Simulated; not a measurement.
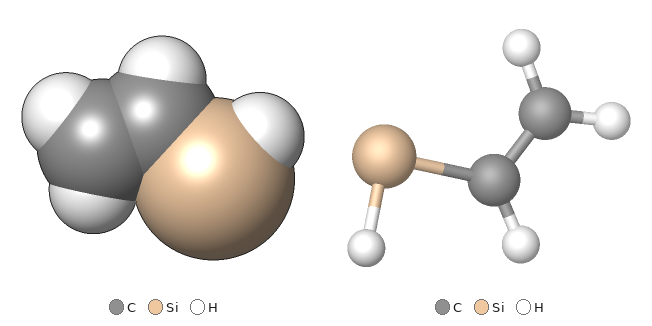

Both panels show the same species.

The geometry was computed by an optimisation with PBE-D4/def2-SVP. No frequency run is at hand to confirm it as a minimum.

Question: Which formula does it have?

Answer: C₂H₄Si, 7 atoms: 2 carbon, 4 hydrogen and 1 silicon.

Question: Count the bonded pairs by element.

Answer: 3 C–H, 1 C–C, 1 C–Si, 1 Si–H. Sticks follow a distance rule.

Question: What is the point group of this geometry?

Answer: C1.

Question: How many sets of symmetry-equivalent atoms are there?

Answer: 7: 1 C, 1 C, 1 Si, 1 H, 1 H, 1 H, 1 H.

The calculation behind this (7 atoms in its input) took 21 s (wall time) on 2 threads of Arm Neoverse V2. The host was shared, so the time is rough. The program was a development build.
